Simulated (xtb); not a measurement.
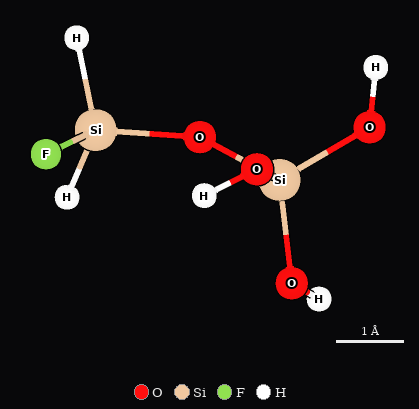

Fig. 1: The input geometry (ball-and-stick view, seen at a tilt).

# Frequency calculation, with input and output: Si2H5O4F (part 1 of 2)

The run: frequency calculation of Si2H5O4F, SMILES O[Si](O)(O)O[SiH2]F. Method and program: GFN2-xTB (xtb 6.7.1).

The geometry was optimised with GFN2-xTB.

Output
```
* xtb version 6.7.1
   ID    Z sym.   atoms
    1    8 O      1, 3-5
    2   14 Si     2, 6
    3    9 F      7
    4    1 H      8-12

           -------------------------------------------------
          |                Calculation Setup                |
           -------------------------------------------------

          program call               : xtb mol.xyz --gfn 2 --hess -I xtb.inp --parallel 1
          coordinate file            : mol.xyz
          omp threads                :                     1

           -------------------------------------------------
          |                 G F N 2 - x T B                 |
           -------------------------------------------------

      * Hamiltonian:
        H0-scaling (s, p, d)           1.850000    2.230000    2.230000
        zeta-weighting                 0.500000
      * Dispersion:
        s8                             2.700000
        a1                             0.520000
        a2                             5.000000
        s9                             5.000000
      * Repulsion:
        kExp                           1.500000    1.000000
        rExp                           1.000000
      * Coulomb:
        alpha                          2.000000
        third order                    shell-resolved
        anisotropic                    true
        a3                             3.000000
        a5                             4.000000
        cn-shift                       1.200000
        cn-exp                         4.000000
        max-rad                        5.000000

          ...................................................
          :                      SETUP                      :
          :.................................................:
          :  # basis functions                  45          :
          :  # atomic orbitals                  43          :
          :  # shells                           21          :
          :  # electrons                        44          :
          :  max. iterations                   250          :
          :  Hamiltonian                  GFN2-xTB          :
          :  restarted?                      false          :
          :  GBSA solvation                  false          :
          :  PC potential                    false          :
          :  electronic temp.          300.0000000     K    :
          :  accuracy                    1.0000000          :
          :  -> integral cutoff          0.2500000E+02      :
          :  -> integral neglect         0.1000000E-07      :
          :  -> SCF convergence          0.1000000E-05 Eh   :
          :  -> wf. convergence          0.1000000E-03 e    :
          :  Broyden damping             0.4000000          :
          :  net charge                          0          :
          :  unpaired electrons                  0          :
          ...................................................

 iter      E             dE          RMSdq      gap      omega  full diag
   1    -27.4136209 -0.274136E+02  0.789E+00    7.66       0.0  T
   2    -27.4859694 -0.723486E-01  0.421E+00    6.67       1.0  T
   3    -27.4926753 -0.670583E-02  0.146E+00    6.73       1.0  T
   4    -27.4932725 -0.597247E-03  0.723E-01    6.62       1.0  T
   5    -27.4930467  0.225783E-03  0.297E-01    6.73       1.0  T
   6    -27.4933902 -0.343430E-03  0.187E-01    6.62       1.0  T
   7    -27.4936013 -0.211142E-03  0.553E-02    6.66       1.0  T
   8    -27.4936254 -0.241165E-04  0.459E-02    6.67       1.0  T
   9    -27.4936411 -0.157205E-04  0.906E-03    6.66       3.2  T
  10    -27.4936416 -0.443092E-06  0.287E-03    6.66      10.0  T
  11    -27.4936416 -0.239248E-07  0.918E-04    6.66      31.4  T
  12    -27.4936416 -0.103927E-08  0.532E-04    6.66      54.2  T

   *** convergence criteria satisfied after 12 iterations ***

         #    Occupation            Energy/Eh            Energy/eV
      -------------------------------------------------------------
         1        2.0000           -0.8496412             -23.1199
       ...           ...                  ...                  ...
        16        2.0000           -0.4888384             -13.3020
        17        2.0000           -0.4761608             -12.9570
        18        2.0000           -0.4742675             -12.9055
        19        2.0000           -0.4665543             -12.6956
        20        2.0000           -0.4657662             -12.6741
        21        2.0000           -0.4599722             -12.5165
        22        2.0000           -0.4243831             -11.5481 (HOMO)
        23                         -0.1797437              -4.8911 (LUMO)
        24                         -0.1628359              -4.4310
        25                         -0.1201376              -3.2691
        26                         -0.0678356              -1.8459
        27                         -0.0601605              -1.6371
       ...                                ...                  ...
        43                          0.9714126              26.4335
      -------------------------------------------------------------
                  HL-Gap            0.2446394 Eh            6.6570 eV
             Fermi-level           -0.3020634 Eh           -8.2196 eV

 SCC (total)                   0 d,  0 h,  0 min,  0.038 sec
 SCC setup                      ...        0 min,  0.000 sec (  0.533%)
 Dispersion                     ...        0 min,  0.000 sec (  0.216%)
 classical contributions        ...        0 min,  0.000 sec (  0.085%)
 integral evaluation            ...        0 min,  0.005 sec ( 14.003%)
 iterations                     ...        0 min,  0.023 sec ( 59.937%)
 molecular gradient             ...        0 min,  0.009 sec ( 24.388%)
 printout                       ...        0 min,  0.000 sec (  0.759%)

         :::::::::::::::::::::::::::::::::::::::::::::::::::::
         ::                     SUMMARY                     ::
         :::::::::::::::::::::::::::::::::::::::::::::::::::::
         :: total energy             -27.334954538721 Eh    ::
         :: gradient norm              0.000144357161 Eh/a0 ::
         :: HOMO-LUMO gap              6.656977310498 eV    ::
         ::.................................................::
         :: SCC energy               -27.493619715009 Eh    ::
         :: -> isotropic ES            0.138188197360 Eh    ::
         :: -> anisotropic ES         -0.007339086132 Eh    ::
         :: -> anisotropic XC         -0.003243284518 Eh    ::
         :: -> dispersion             -0.008267126971 Eh    ::
         :: repulsion energy           0.158665176288 Eh    ::
         :: add. restraining           0.000000000000 Eh    ::
         :: total charge              -0.000000000000 e     ::
         :::::::::::::::::::::::::::::::::::::::::::::::::::::

           -------------------------------------------------
          |                Numerical Hessian                |
           -------------------------------------------------
step length          :   0.00200
SCC accuracy         :   0.30000
Hessian scale factor :   1.00000
frozen atoms in %    :   0.00000    0
RMS gradient         :   0.00015
estimated CPU  time      0.02 min

writing file <hessian>.

 projected vibrational frequencies (cm⁻¹)
eigval :       -0.00    -0.00    -0.00     0.00     0.00     0.00
eigval :       26.89    39.49    51.45   171.65   197.77   228.36
eigval :      254.30   272.86   283.18   297.24   313.44   352.90
eigval :      545.81   582.55   607.80   733.18   775.19   805.33
eigval :      834.50   845.33   849.61   878.04   982.87   991.37
eigval :     1100.43  2349.51  2374.58  3680.49  3692.98  3695.71
           -------------------------------------------------
          |                Property Printout                |
           -------------------------------------------------

    * Orbital Energies and Occupations

         #    Occupation            Energy/Eh            Energy/eV
      -------------------------------------------------------------
         1        2.0000           -0.8496433             -23.1200
       ...           ...                  ...                  ...
        10        2.0000           -0.5434469             -14.7879
        11        2.0000           -0.5125754             -13.9479
        12        2.0000           -0.5121124             -13.9353
        13        2.0000           -0.5037382             -13.7074
        14        2.0000           -0.5010601             -13.6345
        15        2.0000           -0.4975781             -13.5398
        16        2.0000           -0.4888387             -13.3020
        17        2.0000           -0.4761601             -12.9570
        18        2.0000           -0.4742666             -12.9055
        19        2.0000           -0.4665536             -12.6956
        20        2.0000           -0.4657654             -12.6741
        21        2.0000           -0.4599709             -12.5164
        22        2.0000           -0.4243852             -11.5481 (HOMO)
        23                         -0.1797495              -4.8912 (LUMO)
        24                         -0.1628421              -4.4312
        25                         -0.1201425              -3.2692
        26                         -0.0678396              -1.8460
        27                         -0.0601645              -1.6372
        28                         -0.0439670              -1.1964
        29                          0.0020406               0.0555
        30                          0.0395836               1.0771
        31                          0.0598253               1.6279
        32                          0.1370213               3.7285
        33                          0.1449929               3.9455
       ...                                ...                  ...
        43                          0.9714089              26.4334
      -------------------------------------------------------------
                  HL-Gap            0.2446357 Eh            6.6569 eV
             Fermi-level           -0.3020674 Eh           -8.2197 eV

     #   Z          covCN         q      C6AA      α(0)
     1   8 O        1.576    -0.470    22.308     6.373
     2  14 Si       3.200     0.708   132.606    24.208
     3   8 O        1.576    -0.466    22.232     6.362
     4   8 O        1.576    -0.465    22.203     6.358
     5   8 O        1.540    -0.452    21.976     6.324
     6  14 Si       3.421     0.595   102.579    19.846
     7   9 F        0.705    -0.290    12.222     4.128
     8   1 H        0.812     0.322     0.657     1.273
     9   1 H        0.812     0.322     0.656     1.272
    10   1 H        0.812     0.326     0.647     1.263
    11   1 H        0.921    -0.066     4.509     3.321
    12   1 H        0.922    -0.063     4.419     3.287

 Mol. C6AA /au·bohr⁶  :       2463.032789
 Mol. C8AA /au·bohr⁸  :      89657.673637
 Mol. α(0) /au        :         84.016391

Wiberg/Mayer (AO) data.
largest (>0.10) Wiberg bond orders for each atom

 ---------------------------------------------------------------------------
     #   Z sym  total        # sym  WBO       # sym  WBO       # sym  WBO
 ---------------------------------------------------------------------------
     1   8 O    2.169 --     2 Si   1.148     8 H    0.882
     2  14 Si   4.446 --     4 O    1.161     3 O    1.152     1 O    1.148
                             5 O    0.951
     3   8 O    2.174 --     2 Si   1.152     9 H    0.881
     4   8 O    2.179 --     2 Si   1.161    10 H    0.879
     5   8 O    2.326 --     6 Si   1.155     2 Si   0.951
     6  14 Si   4.019 --     5 O    1.155     7 F    1.063    12 H    0.886
                            11 H    0.886
     7   9 F    1.162 --     6 Si   1.063
     8   1 H    0.896 --     1 O    0.882
     9   1 H    0.896 --     3 O    0.881
    10   1 H    0.894 --     4 O    0.879
    11   1 H    0.996 --     6 Si   0.886
    12   1 H    0.996 --     6 Si   0.886
 ---------------------------------------------------------------------------
Molecule has no symmetry elements
It seems to be the C1 point group

Topologies differ in total number of bonds
Writing topology from bond orders to xtbtopo.mol
```

Cost: the xtb run behind this (12 atoms in its input) took 1.7 s of wall time on one thread of Intel Xeon at 2.5 GHz (Skylake/Cascade Lake). The command was `xtb mol.xyz --gfn 2 --hess -I xtb.inp --parallel 1 | tee mol.out`. The host was shared with other jobs.
